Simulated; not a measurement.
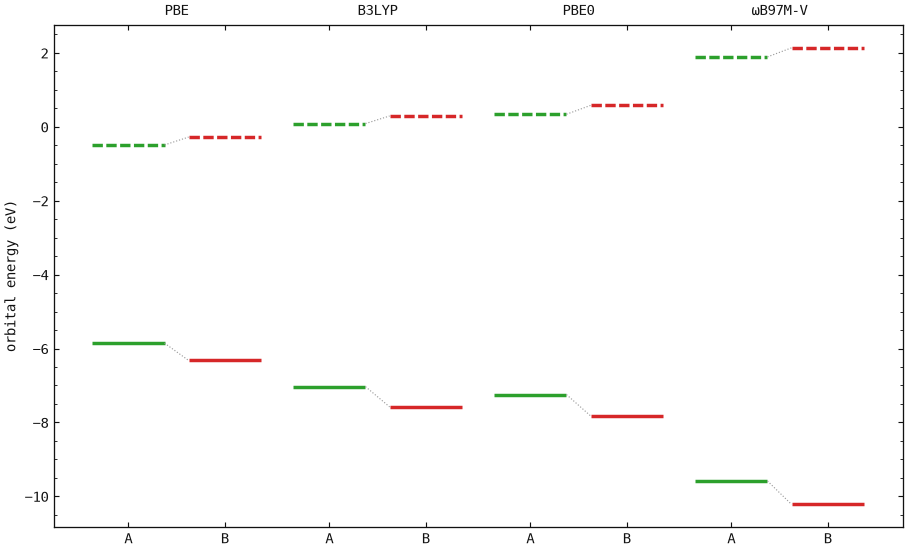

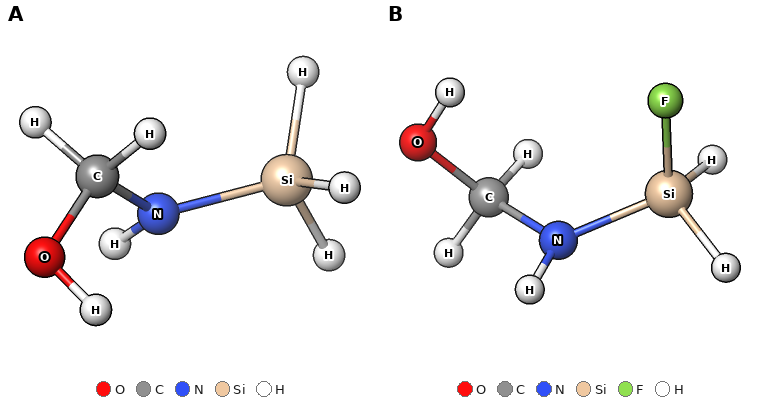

One change: A, CH₇NOSi (SMILES OCN[SiH3]), becomes B, CH₆FNOSi (SMILES OCN[SiH2]F). H on Si is replaced by F. HOMO (solid) and LUMO (dashed) computed in def2-TZVPP at PBE0-D4/def2-TZVP geometries, both minima by their frequencies, gas phase. Empty levels above zero depend strongly on the basis.

**What does the change do to HOMO and LUMO?**

PBE: the HOMO falls by 0.47 eV, the LUMO rises by 0.21 eV, and the separation goes from 5.36 to 6.05 eV. B3LYP: the HOMO falls by 0.55 eV, the LUMO rises by 0.21 eV, and the separation goes from 7.12 to 7.87 eV. PBE0: the HOMO falls by 0.58 eV, the LUMO rises by 0.24 eV, and the separation goes from 7.59 to 8.40 eV. ωB97M-V: the HOMO falls by 0.63 eV, the LUMO rises by 0.25 eV, and the separation goes from 11.48 to 12.36 eV.

**Do the functionals agree on the effect?**

They agree on the direction for both levels; the HOMO shift lies between −0.63 and −0.47 eV and the LUMO shift between 0.21 and 0.25 eV, while the separations themselves differ by up to 6.3 eV between functionals.

Caveats: one conformer of each flexible molecule.
